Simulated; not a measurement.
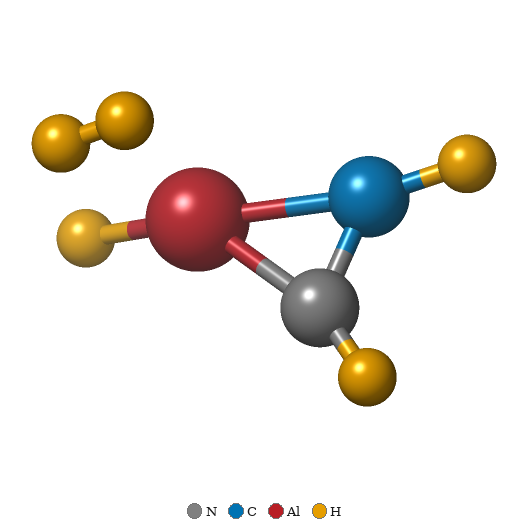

State: charge +1, singlet. Computed geometry: PBE0-D4/def2-TZVP optimisation. No frequency run is at hand to confirm it as a minimum. Method: RKS PBE-D4/def2-TZVPP.

### Give the dispersion correction at this level.

−9.3 kJ/mol.

Time and hardware: the PBE-D4/def2-TZVPP run behind this (8 atoms in its input) took 1.2 s of wall time on 2 threads of Arm Neoverse V2. The host was shared, so the time is rough. The program was a development build.
